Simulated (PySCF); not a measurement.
# Run report: N²⁺, atomic calculation

System: N²⁺, configuration 1s2 2s1 2p1 3s1, multiplicity 4.
Method: unrestricted B3LYP, def2-TZVPPD, non-relativistic, point nucleus (PySCF).

### Input
```python
from pyscf import gto, scf, dft, mp, cc
import basis_set_exchange as bse
mol = gto.M(atom="N 0 0 0", charge=2, spin=3, symmetry="D2h",
            basis=gto.basis.parse(bse.get_basis("def2-TZVPPD", elements=["N"], fmt="nwchem")))
mf = dft.UKS(mol, xc="B3LYP")
mf.irrep_nelec = {'Ag': (3, 1), 'B2u': (1, 0)}
mf.kernel()
```

The script is an equivalent of what the driver set up; the driver started from orbitals of its own, so the log can be shorter than this script's would be, and it computed the properties (radii, ⟨L²⟩, response) afterwards. It held the occupations shell by shell, which the script's counts by irreducible representation don't always enforce.

### Output (extracts)
```
damping factor = 0
level_shift factor = 0
DIIS = <class 'pyscf.scf.diis.CDIIS'>
diis_start_cycle = 1
diis_space = 10
diis_damp = 0
SCF conv_tol = 1e-09
SCF conv_tol_grad = None
number electrons alpha = 4  beta = 1
XC functionals = B3LYP
    P. J. Stephens, F. J. Devlin, C. F. Chabalowski, and M. J. Frisch.,  J. Phys. Chem. 98, 11623 (1994)
cycle= 1 E= -51.6685113357698  delta_E= -0.00196  |g|= 0.00533  |ddm|= 0.143
cycle= 2 E= -51.6685623517376  delta_E= -5.1e-05  |g|= 0.00125  |ddm|= 0.0258
cycle= 3 E= -51.6685694535933  delta_E= -7.1e-06  |g|= 0.000318  |ddm|= 0.00809
cycle= 4 E= -51.6685699987712  delta_E= -5.45e-07  |g|= 1.34e-05  |ddm|= 0.0026
cycle= 5 E= -51.668569999517  delta_E= -7.46e-10  |g|= 4.87e-07  |ddm|= 0.000152
converged SCF energy = -51.668569999517  <S^2> = 3.7500038  2S+1 = 4.0000019
```

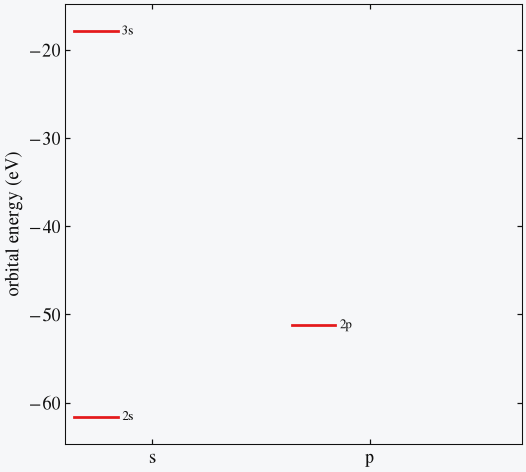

Orbital energies of the mean field, from the top down to −61.6 eV, by angular momentum, α spin at the left of each column and β at the right; ×n counts the orbitals under one label. Empty levels that the record names by l alone aren't drawn. The highest filled orbital is 3s α at −17.9 eV, the lowest empty one s β at −51.2 eV.

### Summary

| quantity | value |
| --- | --- |
| outcome | converged |
| total energy | −51.668570 hartree |
| kinetic energy | 51.565245 hartree |
| ⟨S²⟩ | 3.750 |
| ⟨L²⟩ | 2.01 |
| SCF iterations | 5 |
| hardware | 1 CPU thread, shared host |

### Notes

The driver held the occupations shell by shell, and empty p levels lie below the filled 3s. This is not the ground configuration of the species.
